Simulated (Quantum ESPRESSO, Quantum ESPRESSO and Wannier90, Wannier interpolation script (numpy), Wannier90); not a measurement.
**Berry curvature and Hall response of 2H MoI2 monolayer**

How large a transverse current does the Berry curvature of 2H MoI2 monolayer drive, and how does it follow the filling?

Method: PBE with U = 1 eV on Mo, plane waves, spinors with spin–orbit coupling; Wannier interpolation, in Quantum ESPRESSO and Wannier90.

## Step 1: Set-up

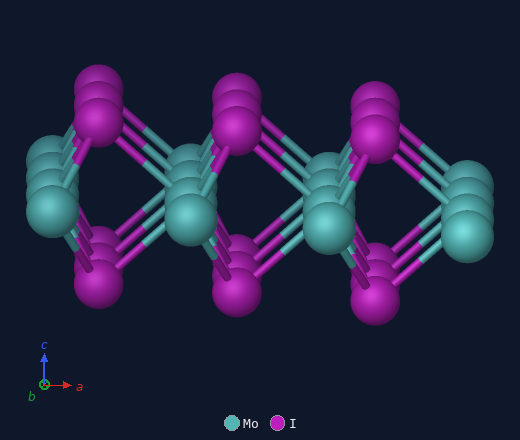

The cell as given, nearly edge on (molybdenum teal, iodine pink). 3×3×1 cells are drawn. Bonds to atoms that aren't drawn are left out. Some periodic images of atoms are drawn too.

The cell holds 3 atoms: 1 Mo and 2 I. Its edges and angles: a = 3.733 Å, b = 3.733 Å, c = 16.790 Å, α = 90.0°, β = 90.0°, γ = 120.0°. own sheet built from covalent radii, 13 A of vacuum; start for a relaxation. Vacuum lies along c.

 

## Step 2: Coarse relaxation

The built sheet is only a guess, so atoms and in-plane cell are relaxed first, cheaply: no spin–orbit coupling and a coarse mesh. The height of the cell is held.

relax.in reads:

```
&control
  calculation = 'vc-relax', prefix = 'w', outdir = './tmp', pseudo_dir = './pseudo', forc_conv_thr = 2e-03, etot_conv_thr = 1e-5, nstep = 45
/
&system
  ibrav = 0, nat = 3, ntyp = 2
  ecutwfc = 72
  occupations = 'smearing', smearing = 'fd', degauss = 0.003675
  nspin = 2
  starting_magnetization(1) = 0.214
/
&electrons
  conv_thr = 1e-09, mixing_beta = 0.4, electron_maxstep = 100
/
&ions
/
&cell
  cell_dofree = '2Dxy', press_conv_thr = 2.0
/
CELL_PARAMETERS angstrom
 3.7328200000 0.0000000000 0.0000000000
 -1.8664100000 3.2327170000 0.0000000000
 0.0000000000 0.0000000000 16.7900000000
ATOMIC_SPECIES
 Mo 1.0 Mo.upf
 I 1.0 I.upf
ATOMIC_POSITIONS crystal
 Mo 0.0000000000 0.0000000000 0.5000000000
 I 0.3333333300 0.6666666700 0.6130103000
 I 0.3333333300 0.6666666700 0.3869897000
K_POINTS automatic
 5 5 1 0 0 0
HUBBARD ortho-atomic
 U Mo-4d 1.0
```

On the command line:

```console
OMP_NUM_THREADS=1 mpirun -n 4 pw.x -nk 4 -in relax.in > relax.out
```

Log:

```text
[excerpt: banner, timings and solver notes left out]
Program PWSCF v.7.5 starts
     bravais-lattice index     =            0
     lattice parameter (alat)  =       7.0540  a.u.
     unit-cell volume          =    1367.2629 (a.u.)^3
     number of atoms/cell      =            3
     number of atomic types    =            2
     number of electrons       =        28.00
     number of Kohn-Sham states=           18
[...]
Called by h_psi:
                                        0.00s GPU  (    1645 calls)
     General routines
     Parallel routines
     Hubbard U routines
=------------------------------------------------------------------------------=
   JOB DONE.
=------------------------------------------------------------------------------=
=------------------------------------------------------------------------------=
   JOB DONE.
=------------------------------------------------------------------------------=
[key lines of the parts left out:]
!    total energy              =    -192.15382531 Ry
total magnetization       =     2.00 Bohr mag/cell
the Fermi energy is     1.5828 ev
convergence has been achieved in  16 iterations
```

Run time: 4.2 min. Hardware: 4 MPI ranks of Arm Neoverse V1, shared host; 17 min of CPU time.

Over 11 geometries the lattice constant goes from 3.733 to 3.848 Å and the thickness between the outer atoms from 3.79 to 3.59 Å; the total force ends at 0.0016 eV/Å.

## Step 3: Relaxation

A finer mesh and a tighter force limit finish the relaxation; a new start also renews the basis for the changed cell.

relax.in reads:

```
&control
  calculation = 'vc-relax', prefix = 'w', outdir = './tmp', pseudo_dir = './pseudo', forc_conv_thr = 4e-04, etot_conv_thr = 1e-5, nstep = 45
/
&system
  ibrav = 0, nat = 3, ntyp = 2
  ecutwfc = 72
  occupations = 'smearing', smearing = 'fd', degauss = 0.003675
  nspin = 2
  starting_magnetization(1) = 0.214
/
&electrons
  conv_thr = 1e-09, mixing_beta = 0.4, electron_maxstep = 100
/
&ions
/
&cell
  cell_dofree = '2Dxy', press_conv_thr = 0.5
/
CELL_PARAMETERS angstrom
 3.8477883194 0.0000000000 0.0000000000
 -1.9238941597 3.3322824330 0.0000000000
 0.0000000000 0.0000000000 16.7900000000
ATOMIC_SPECIES
 Mo 1.0 Mo.upf
 I 1.0 I.upf
ATOMIC_POSITIONS crystal
 Mo -0.0000000000 -0.0000000000 0.5000000000
 I 0.3333333333 0.6666666667 0.6068864440
 I 0.3333333333 0.6666666667 0.3931135560
K_POINTS automatic
 7 7 1 0 0 0
HUBBARD ortho-atomic
 U Mo-4d 1.0
```

Log:

```text
[excerpt: banner, timings and solver notes left out]
[banner, memory and clock lines left out]
     bravais-lattice index     =            0
     lattice parameter (alat)  =       7.2713  a.u.
     unit-cell volume          =    1452.7814 (a.u.)^3
     number of atoms/cell      =            3
     number of atomic types    =            2
     number of electrons       =        28.00
[...]
total   stress  (Ry/bohr**3)                   (kbar)     P=        0.16
   0.00000247   0.00000000   0.00000000            0.36        0.00        0.00
  -0.00000000   0.00000247   0.00000000           -0.00        0.36        0.00
   0.00000000   0.00000000  -0.00000164            0.00        0.00       -0.24
     XML data file, charge density, pseudopotentials, collected wavefunctions
                                        0.00s GPU  (     508 calls)
     Hubbard U routines
     Hubbard U routines
[key lines of the parts left out:]
!    total energy              =    -192.15399336 Ry
total magnetization       =     2.02 Bohr mag/cell
the Fermi energy is     1.5538 ev
convergence has been achieved in  14 iterations
```

Wall time 68 s (4 MPI ranks); 4.6 min of CPU time.

Over 1 geometries the lattice constant goes from 3.848 to 3.848 Å and the thickness between the outer atoms from 3.59 to 3.59 Å; the total force ends at 0.01 eV/Å.

## Step 4: SCF on spinors

Without spin–orbit coupling the anomalous Hall conductivity of a collinear magnet vanishes, so the run uses two-component states. It also sets the energy scale for the windows of the Wannier step. With the coupling on, the direction of the moments lowers the symmetry and decides which components may be finite.

Starting order: parallel moments, majority spin along (0.00, 0.00, 1.00).

scf.in reads:

```
&control
  calculation = 'scf', prefix = 'w', outdir = './tmp', pseudo_dir = './pseudo'
/
&system
  ibrav = 0, nat = 3, ntyp = 2
  ecutwfc = 68
  occupations = 'smearing', smearing = 'mv', degauss = 0.009996
  nbnd = 39
  noncolin = .true., lspinorb = .true.
  starting_magnetization(1) = 0.214, angle1(1) = 0.0000, angle2(1) = 0.0000
/
&electrons
  conv_thr = 1e-09, mixing_beta = 0.4, mixing_mode = 'plain', electron_maxstep = 100
/
CELL_PARAMETERS angstrom
 3.84778832 0.00000000 0.00000000
 -1.92389416 3.33228243 0.00000000
 0.00000000 0.00000000 16.79000000
ATOMIC_SPECIES
 Mo 1.0 Mo.upf
 I 1.0 I.upf
ATOMIC_POSITIONS crystal
 Mo 0.00000000 0.00000000 0.50000000
 I 0.33333333 0.66666667 0.60688644
 I 0.33333333 0.66666667 0.39311356
K_POINTS automatic
 4 4 1 0 0 0
HUBBARD ortho-atomic
 U Mo-4d 1.0
```

On the command line:

```console
OMP_NUM_THREADS=1 mpirun -n 4 pw.x -nk 4 -in scf.in > scf.out
```

Log:

```text
[excerpt: banner, timings and solver notes left out]
[banner, memory and clock lines left out]
     bravais-lattice index     =            0
     lattice parameter (alat)  =       7.2713  a.u.
     unit-cell volume          =    1452.7814 (a.u.)^3
     number of atoms/cell      =            3
     number of atomic types    =            2
     number of electrons       =        28.00
     number of Kohn-Sham states=           39
     kinetic-energy cutoff     =      68.0000  Ry
     charge density cutoff     =     272.0000  Ry
     scf convergence threshold =      1.0E-09
     mixing beta               =       0.4000
     number of iterations used =            8  plain     mixing
     Exchange-correlation= PBE
                           (   1   4   3   4   0   0   0)
     Noncollinear calculation with spin-orbit
     Hubbard projectors: ortho-atomic
     Hubbard parameters of DFT+U (Dudarev formulation) in eV:
     U(Mo-4d) =  1.0000
     Internal variables: lda_plus_u =T, lda_plus_u_kind = 0
     Internal variables: orbital_resolved =F, hub_pot_fix =F, apply_U = F
     celldm(1)=   7.271266  celldm(2)=   0.000000  celldm(3)=   0.000000
     celldm(4)=   0.000000  celldm(5)=   0.000000  celldm(6)=   0.000000
     crystal axes: (cart. coord. in units of alat)
               a(1) = (   1.000000   0.000000   0.000000 )
               a(2) = (  -0.500000   0.866025   0.000000 )
               a(3) = (   0.000000   0.000000   4.363546 )
     reciprocal axes: (cart. coord. in units 2 pi/alat)
               b(1) = (  1.000000  0.577350 -0.000000 )
               b(2) = (  0.000000  1.154701  0.000000 )
               b(3) = (  0.000000 -0.000000  0.229171 )
     PseudoPot. # 1 for Mo read from file:
     ./pseudo/Mo.upf
     Pseudo is Norm-conserving + core correction, Zval = 14.0
     Generated using ONCVPSP code by D. R. Hamann
     PseudoPot. # 2 for I  read from file:
     ./pseudo/I.upf
     Pseudo is Norm-conserving + core correction, Zval =  7.0
     Generated using ONCVPSP code by D. R. Hamann
     atomic species   valence    mass     pseudopotential
     Mo               14.00     1.00000     Mo( 1.00)
     I                 7.00     1.00000     I ( 1.00)
     12 Sym. Ops. (no inversion) found
   Cartesian axes
     site n.     atom                  positions (alat units)
         1        Mo     tau(   1) = (   0.0000000   0.0000000   2.1817728  )
[... cut ...]
          k = 0.0000 0.2887 0.0000 ( 13777 PWs)   bands (ev):
   -60.0455 -58.8666 -35.6848 -35.1642 -33.4297 -32.7989 -32.7372 -31.9431
   -12.9246 -12.8839 -12.4347 -12.4127  -4.3077  -4.0343  -3.7058  -3.4193
    -2.9347  -2.8210  -2.1266  -2.0403  -1.8439  -1.7286  -1.5061  -1.3127
    -0.6516   0.8495   1.0406   1.1377   1.8622   2.3889   2.5934   2.6041
     2.8871   3.0937   5.0296   5.1927   5.7573   5.7692   5.8301
          k = 0.0000-0.5774 0.0000 ( 13706 PWs)   bands (ev):
   -60.0447 -58.8651 -35.6934 -35.1655 -33.4455 -32.7979 -32.7450 -31.9598
   -12.4611 -12.4150 -12.1301 -12.1026  -4.9629  -4.7723  -4.2204  -4.1702
    -3.5804  -3.3313  -2.4563  -2.1981  -2.0798  -2.0524  -1.4230  -1.4141
    -0.6363   0.6784   0.8472   1.0809   2.6034   2.7316   2.9550   3.1648
     3.2833   3.4755   3.9263   4.3580   5.8949   5.8979   6.2519
          k = 0.2500 0.4330 0.0000 ( 13760 PWs)   bands (ev):
   -60.0443 -58.8653 -35.6918 -35.1664 -33.4492 -32.7971 -32.7470 -31.9562
   -12.4665 -12.4283 -12.1301 -12.1059  -4.5157  -4.1865  -4.0893  -3.8394
    -3.4622  -3.4456  -2.9129  -2.8250  -2.8250  -2.5351  -1.7854  -1.6489
    -0.4574   0.8100   1.1585   1.2315   2.1493   2.5015   2.8387   2.8797
     3.3451   3.5731   4.9732   5.5333   6.0886   6.5196   6.7266
          k =-0.2500 0.4330 0.0000 ( 13760 PWs)   bands (ev):
   -60.0443 -58.8653 -35.6954 -35.1647 -33.4426 -32.7989 -32.7425 -31.9640
   -12.4795 -12.4171 -12.1342 -12.1045  -4.3944  -4.3154  -4.1507  -3.8939
    -3.4411  -3.2520  -2.9887  -2.7871  -2.7194  -2.6565  -1.7780  -1.6629
    -0.5720   0.8032   1.2690   1.3251   2.0705   2.5315   2.8265   2.8985
     3.2110   3.6339   5.0415   5.4769   6.1517   6.4803   6.8306
     the Fermi energy is     1.6440 ev
!    total energy              =    -192.17858719 Ry
     estimated scf accuracy    <          6.3E-10 Ry
     smearing contrib. (-TS)   =       0.00009072 Ry
     internal energy E=F+TS    =    -192.17867791 Ry
     The total energy is F=E-TS. E is the sum of the following terms:
     one-electron contribution =    -633.90684382 Ry
     hartree contribution      =     319.30485971 Ry
     xc contribution           =     -36.57679182 Ry
     ewald contribution        =     158.94209696 Ry
     Hubbard energy            =       0.05800105 Ry
     total magnetization       =    -0.00    -0.00     2.00 Bohr mag/cell
     absolute magnetization    =     2.07 Bohr mag/cell
     convergence has been achieved in  16 iterations
     XML data file, charge density, pseudopotentials, collected wavefunctions
                                        0.00s GPU  (     185 calls)
     Hubbard U routines
Note: The following floating-point exceptions are signalling: IEEE_UNDERFLOW_FLAG
Note: The following floating-point exceptions are signalling: IEEE_UNDERFLOW_FLAG
Note: The following floating-point exceptions are signalling: IEEE_UNDERFLOW_FLAG
Note: The following floating-point exceptions are signalling: IEEE_UNDERFLOW_FLAG
Note: The following floating-point exceptions are signalling: IEEE_UNDERFLOW_FLAG
Note: The following floating-point exceptions are signalling: IEEE_UNDERFLOW_FLAG
Note: The following floating-point exceptions are signalling: IEEE_UNDERFLOW_FLAG
```

The job ended after 87 s (4 MPI ranks; 5.8 min of CPU time).

Read from the output:

* Fermi energy: 1.644 eV
* magnetization: 0, 0, 2 μB
* absolute magnetization: 2.07 μB

Spin moment in the sphere by atom:

```csv
atom,x (μB),y (μB),z (μB),size
Mo1,0.00,0.00,1.65,1.65
I2,0.00,0.00,0.01,0.01
I3,0.00,0.00,0.01,0.01
```

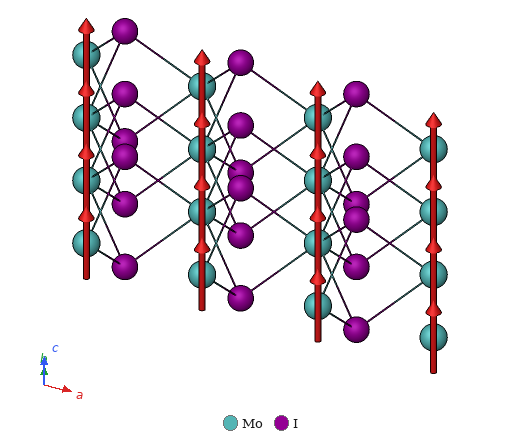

Spin moment in the sphere as arrows, the longest 1.65 μB. Bonds to atoms that aren't drawn are left out. 3×3×1 cells are drawn. Some periodic images of atoms are drawn too.

The run ends ferromagnetic, in the typed pattern.

## Step 5: Reference path

A path that lies mostly off the mesh serves as the test of the interpolation.

bands.in reads:

```
&control
  calculation = 'bands', prefix = 'w', outdir = './tmp', pseudo_dir = './pseudo', verbosity = 'low'
/
&system
  ibrav = 0, nat = 3, ntyp = 2
  ecutwfc = 68
  occupations = 'smearing', smearing = 'mv', degauss = 0.009996
  nbnd = 39
  noncolin = .true., lspinorb = .true.
  starting_magnetization(1) = 0.214, angle1(1) = 0.0000, angle2(1) = 0.0000
/
&electrons
  conv_thr = 1e-09, mixing_beta = 0.4, mixing_mode = 'plain', electron_maxstep = 100, diago_full_acc = .true.
/
CELL_PARAMETERS angstrom
 3.84778832 0.00000000 0.00000000
 -1.92389416 3.33228243 0.00000000
 0.00000000 0.00000000 16.79000000
ATOMIC_SPECIES
 Mo 1.0 Mo.upf
 I 1.0 I.upf
ATOMIC_POSITIONS crystal
 Mo 0.00000000 0.00000000 0.50000000
 I 0.33333333 0.66666667 0.60688644
 I 0.33333333 0.66666667 0.39311356
K_POINTS crystal_b
4
 0.00000000 0.00000000 0.00000000 10
 0.50000000 0.00000000 0.00000000 10
 0.33333333 0.33333333 0.00000000 10
 0.00000000 0.00000000 0.00000000 10
HUBBARD ortho-atomic
 U Mo-4d 1.0
```

On the command line:

```console
OMP_NUM_THREADS=1 mpirun -n 4 pw.x -nk 4 -in bands.in > bands.out
```

Log:

```text
[excerpt: banner, timings and solver notes left out]
[banner, memory and clock lines left out]
     bravais-lattice index     =            0
     lattice parameter (alat)  =       7.2713  a.u.
     unit-cell volume          =    1452.7814 (a.u.)^3
     number of atoms/cell      =            3
     number of atomic types    =            2
     number of electrons       =        28.00
     number of Kohn-Sham states=           39
     kinetic-energy cutoff     =      68.0000  Ry
     charge density cutoff     =     272.0000  Ry
     Exchange-correlation= PBE
[...]
0.00s GPU  (     576 calls)
     Hubbard U routines
Note: The following floating-point exceptions are signalling: IEEE_UNDERFLOW_FLAG
Note: The following floating-point exceptions are signalling: IEEE_UNDERFLOW_FLAG
Note: The following floating-point exceptions are signalling: IEEE_UNDERFLOW_FLAG
Note: The following floating-point exceptions are signalling: IEEE_UNDERFLOW_FLAG
Note: The following floating-point exceptions are signalling: IEEE_UNDERFLOW_FLAG
Note: The following floating-point exceptions are signalling: IEEE_UNDERFLOW_FLAG
Note: The following floating-point exceptions are signalling: IEEE_UNDERFLOW_FLAG
```

Wall time 3.4 min (4 MPI ranks); 13 min of CPU time.

## Step 6: States on the Wannier mesh

This interface needs every point of a uniform mesh, without symmetry, and many empty states for the outer window.

nscf.in reads:

```
&control
  calculation = 'nscf', prefix = 'w', outdir = './tmp', pseudo_dir = './pseudo', verbosity = 'low'
/
&system
  ibrav = 0, nat = 3, ntyp = 2
  ecutwfc = 68
  occupations = 'smearing', smearing = 'mv', degauss = 0.009996
  nbnd = 102
  noncolin = .true., lspinorb = .true.
  starting_magnetization(1) = 0.214, angle1(1) = 0.0000, angle2(1) = 0.0000
  nosym = .true., noinv = .true.
/
&electrons
  conv_thr = 1e-09, mixing_beta = 0.4, mixing_mode = 'plain', electron_maxstep = 100, diago_full_acc = .true.
/
CELL_PARAMETERS angstrom
 3.84778832 0.00000000 0.00000000
 -1.92389416 3.33228243 0.00000000
 0.00000000 0.00000000 16.79000000
ATOMIC_SPECIES
 Mo 1.0 Mo.upf
 I 1.0 I.upf
ATOMIC_POSITIONS crystal
 Mo 0.00000000 0.00000000 0.50000000
 I 0.33333333 0.66666667 0.60688644
 I 0.33333333 0.66666667 0.39311356
K_POINTS crystal
16
 0.0000000000 0.0000000000 0.0000000000 0.06250000
 0.0000000000 0.2500000000 0.0000000000 0.06250000
 0.0000000000 0.5000000000 0.0000000000 0.06250000
 ... (the rest of the uniform mesh)
HUBBARD ortho-atomic
 U Mo-4d 1.0
```

On the command line:

```console
OMP_NUM_THREADS=1 mpirun -n 4 pw.x -nk 4 -in nscf.in > nscf.out
```

Log:

```text
[excerpt: banner, timings and solver notes left out]
[banner, memory and clock lines left out]
     bravais-lattice index     =            0
     lattice parameter (alat)  =       7.2713  a.u.
     unit-cell volume          =    1452.7814 (a.u.)^3
     number of atoms/cell      =            3
     number of atomic types    =            2
     number of electrons       =        28.00
     number of Kohn-Sham states=          102
     kinetic-energy cutoff     =      68.0000  Ry
     charge density cutoff     =     272.0000  Ry
[...]
Hubbard U routines
Note: The following floating-point exceptions are signalling: IEEE_UNDERFLOW_FLAG
Note: The following floating-point exceptions are signalling: IEEE_UNDERFLOW_FLAG
Note: The following floating-point exceptions are signalling: IEEE_UNDERFLOW_FLAG
Note: The following floating-point exceptions are signalling: IEEE_UNDERFLOW_FLAG
Note: The following floating-point exceptions are signalling: IEEE_UNDERFLOW_FLAG
Note: The following floating-point exceptions are signalling: IEEE_UNDERFLOW_FLAG
Note: The following floating-point exceptions are signalling: IEEE_UNDERFLOW_FLAG
[key lines of the parts left out:]
the Fermi energy is     1.6442 ev
```

Run time: 5.5 min. Hardware: 4 MPI ranks; 22 min of CPU time.

## Step 7: Overlaps, projections and spin matrices

Overlaps between neighbouring points give spreads and the position operator; the spin matrices serve the spin current.

pw2wan.in reads:

```
&inputpp
  outdir = './tmp', prefix = 'w', seedname = 'w'
  write_mmn = .true., write_amn = .true., write_spn = .true., spn_formatted = .true.
/
```

On the command line:

```console
OMP_NUM_THREADS=1 mpirun -n 4 pw2wannier90.x -in pw2wan.in > pw2wannier90.out
```

Log:

```text
[excerpt: banner, timings and solver notes left out]
[banner, memory and clock lines left out]
     Reading nscf_save data
     ./tmp/w.save/
     IMPORTANT: XC functional enforced from input :
     Exchange-correlation= PBE
                           (   1   4   3   4   0   0   0)
     Any further DFT definition will be discarded
     Please, verify this is what you really want
     Reading collected, re-writing distributed wavefunctions
      Spin CASE ( non-collinear )
  Wannier mode is: standalone
  -----------------
  *** Reading nnkp
  -----------------
[...]
0.000000    0.000000    2.181773  2  1  1    1.000000
[... cut ...]
  *** Compute  A projections
  Number of local k points =       16
  AMN calculated
  ---------------
  *** Compute  M
  ---------------
  Number of local k points =       16
  MMN calculated
  ------------------
  *** Compute  Spin
  ------------------
  Number of local k points =       16
  SPIN calculated
  *** Orbital terms are not computed
  *** SHC terms are not computed
  ----------------
  *** Write bands
  ----------------
  *** Plot info is not printed
  *** Parity info is not printed
  ------------
  *** Stop pp
  ------------
     Internal routines:
     Internal routines:
```

The job ended after 41 s (4 MPI ranks).

[end of part 1 of 2]

[Logs and program files are shortened in this print: banners, set-up blocks, solver, clock and traceback lines can be left out without a mark of their own.]

[Logs are printed without paths, hosts, clocks, repeated set-up lines and the standing remarks that a program may print on its own settings, such as how far it seeks lower states.]

[Hosts, paths, dates, database ids (printed as entryN), source tags and the programs' standing remarks are cut or masked in the printed files.]

[Where a cell is said to come from a database of computed structures, the database is the Materials Project.]

[Lattice constants of own cells that a recipe calls measured were typed without a cited source.]
